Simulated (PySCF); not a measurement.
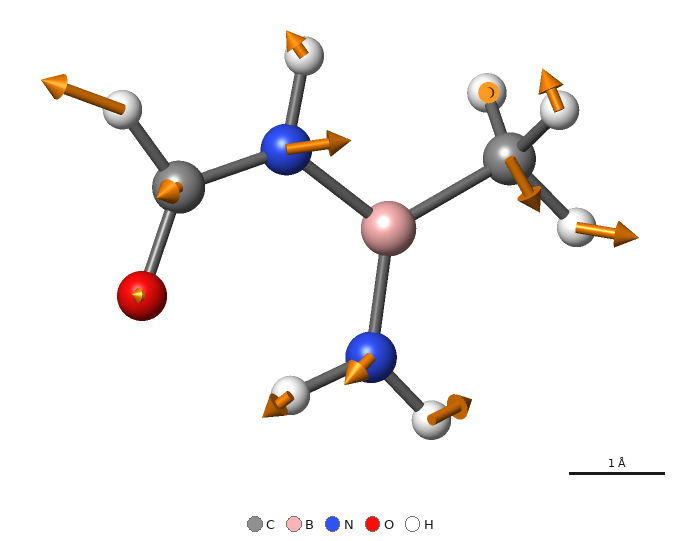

A relaxation of C2H7BN2O. The starting structure is drawn; orange arrows show the displacements, magnified 20 times. The two geometries are superimposed by the best rigid fit.

Style: ball-and-stick. Shown at a tilt.

The start comes from GFN2-xTB. Its atoms were then displaced at random by about 0.01 Å.

All numbers below come from PySCF, PBE0-D3(BJ)/def2-SVP geometry optimisation, gas phase. 

What did the optimiser do to the structure, and how much energy did it gain?

Answer. The largest move after the best rigid fit is that of an H atom, 0.052 Å. By element the largest moves are H 0.052 Å, N 0.035 Å, C 0.035 Å, O 0.007 Å, B 0.004 Å. Some distances before and after: C–N 1.312 → 1.362 Å, C–H 1.080 → 1.118 Å, B–N 1.491 → 1.469 Å, H–N 0.990 → 1.009 Å. Bond angles that change, for instance: B–N–H 126.4° → 122.9°, B–N–H 115.1° → 118.5°, H–C–H 109.5° → 106.6°. The energy falls by 3.31 kcal/mol in 8 geometry steps.

The PBE0-D3(BJ)/def2-SVP geometry optimisation behind this (13 atoms in its input) took 45 s of wall time on one thread of Arm Neoverse V1, with a peak memory of 0.51 GiB. The host was shared, so the time is rough.
